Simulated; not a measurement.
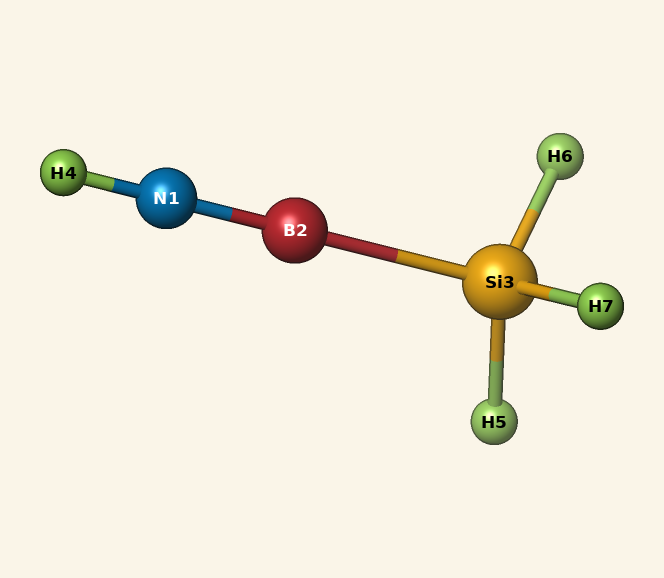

The atoms are numbered. The geometry was computed by an optimisation with PBE0-D4/def2-TZVP. No frequency run is at hand to confirm it as a minimum.

> How are the neighbours of atom 3 arranged?

Si3 has 4 neighbours (B2 at 1.98, H5 at 1.48, H6 at 1.48, H7 at 1.48 Å); the arrangement is tetrahedral.

> Describe the coordination of atom 1.

N1 has 2 neighbours (B2 at 1.24, H4 at 0.99 Å); the arrangement is linear.

> Describe the coordination of atom 2.

B2 has 2 neighbours (N1 at 1.24, Si3 at 1.98 Å); the arrangement is linear.

Run time: the PBE0-D4/def2-TZVP run behind this (7 atoms in its input) took 4.3 s of wall time on 2 threads of Intel Xeon 6975P-C. The host was shared, and the program was a development build.
